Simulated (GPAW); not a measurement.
# The band structure of BaBr₂

A single layer of BaBr₂ with a hexagonal cell, 3.7 Å from its lowest to its highest nuclei, a = 4.687 Å in the plane. The plot shows bands computed with PBE in GPAW (a plane-wave cutoff of 450 eV). Dots are the computed points. Zero is the top of the valence band.

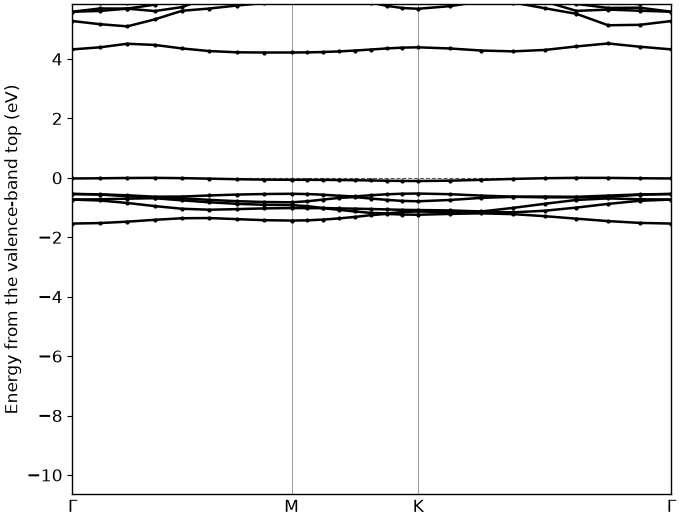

On the lines shown, the highest filled state is between Γ and K (about 38 % of the way from Γ), the lowest empty one between M and Γ (about 13 % of the way from M). That makes an indirect gap of 4.22 eV. Vertical transitions start at 4.27 eV, between M and Γ (about 25 % of the way from M). Another maximum, between Γ and M (about 37 % of the way from Γ), lies only 1 meV lower. The uppermost valence band stands alone and spans 0.1 eV. A gap of 0.4 eV parts them from the next set. PBE as a rule gives too small a gap, so the measured one is probably larger. Spin–orbit coupling isn't included.

Measured cost of this study's runs, whether or not they are used above (GPAW, PBE, BaBr2, 3 atoms, cutoff 450 eV), all on 8 MPI ranks of Arm Neoverse V1, shared host:

| run | k-mesh | wall time |
| --- | --- | --- |
| SCF | 9×9×1 | 8.1 s |
| bands | – | 14 s |

Each time is that of one step. Some steps read the files of earlier runs, which need not all be listed here.
